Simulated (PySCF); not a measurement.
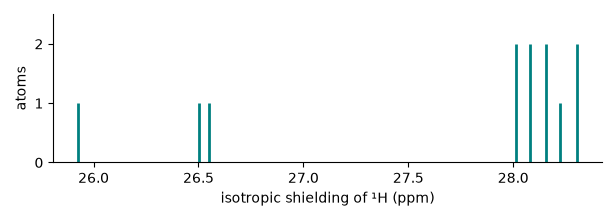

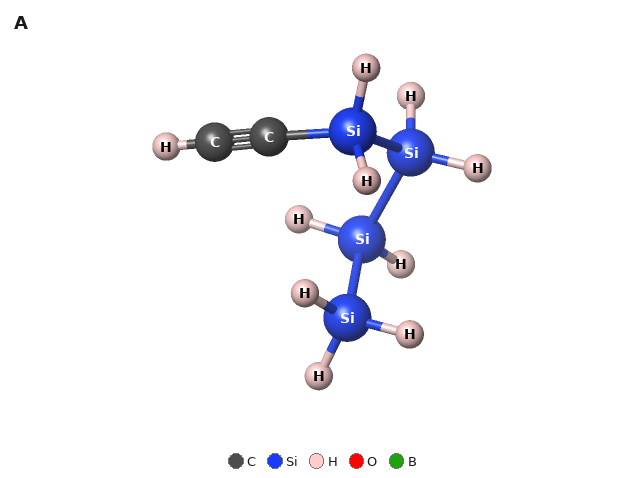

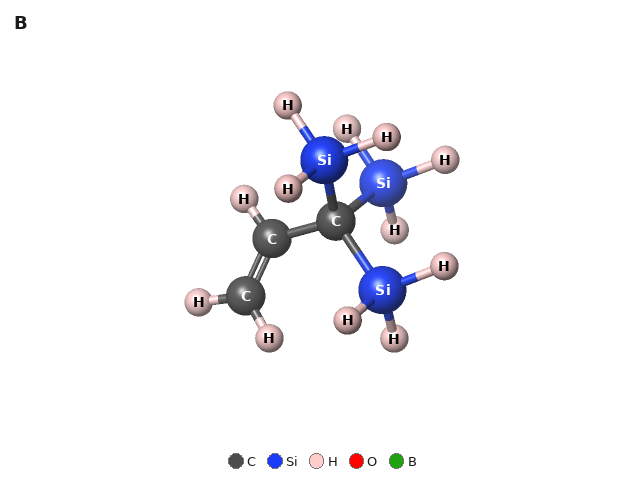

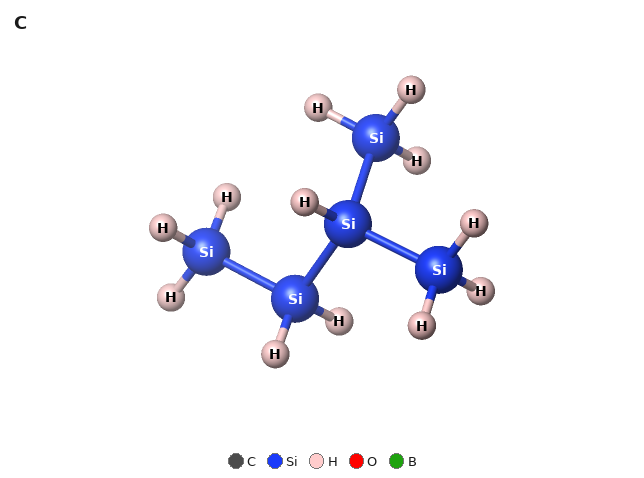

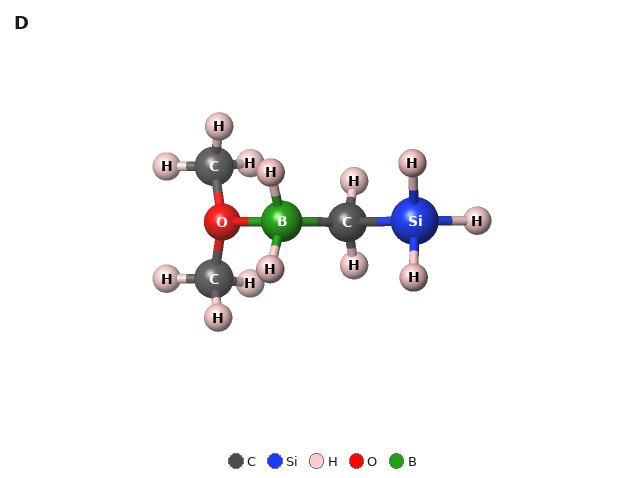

The sticks are computed shieldings of one of the molecules, for one fixed geometry (PBE0-D3(BJ)/def2-SVP) with near-equal lines merged to their mean. Low shielding means a high chemical shift. Method: GIAO WP04/pcSseg-1 NMR shielding, non-relativistic, gas phase (PySCF 2.14.0).

Match the spectrum to a structure.

B, `C=CC([SiH3])([SiH3])[SiH3]`. Its 12 H atoms give lines at 25.93, 26.50, 26.55, 28.02 (2 atoms), 28.08 (2 atoms), 28.16 (2 atoms), 28.22, 28.30 (2 atoms) ppm.

Cost: 4 timed runs behind this (WP04/pcSseg-1 NMR shielding; inputs of 16 to 19 atoms) took 24 to 40 s of wall time each, on one thread (processor not recorded).
